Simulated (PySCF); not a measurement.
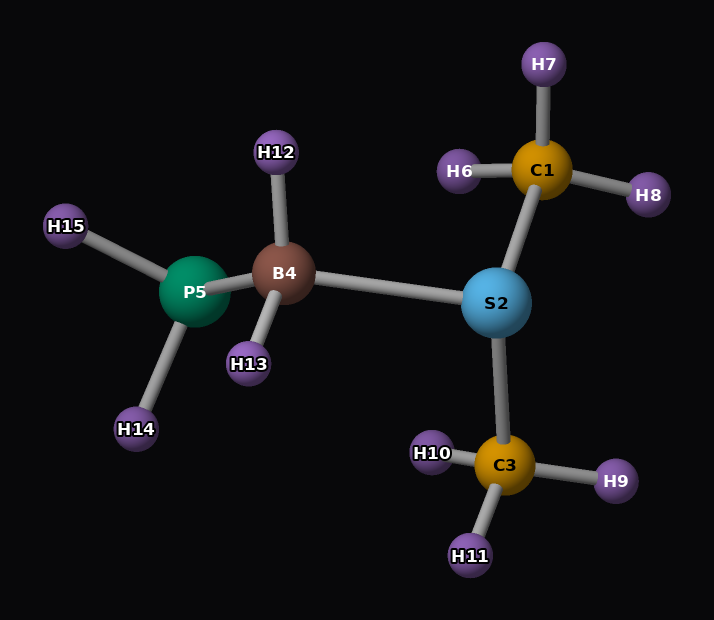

The geometry was computed by an optimisation with GFN2-xTB. No frequency run is at hand to confirm it as a minimum. Level of theory: delta-SCF UKS SCAN, pcX-2 on the ionised atom, pcseg-1 elsewhere, spin-free X2C (PySCF 2.14.0).

Give the core-electron binding energies (to vacuum; p and d levels without spin–orbit splitting) of C1 1s, S2 1s, S2 2p, B4 1s, P5 1s, P5 2p.

```
atom  level  binding energy (eV)
  C1     1s                291.6
  S2     1s               2478.6
  S2     2p                171.2
  B4     1s                193.9
  P5     1s               2148.6
  P5     2p                135.4
```

The geometry is semi-empirical. Around B, P such bond lengths and angles can be off by a tenth of an ångström or more and by several degrees, and values that hang on the shape move with them.

Cost: the PySCF run behind this (15 atoms in its input) needed 59 s of wall time on one thread (processor not recorded).
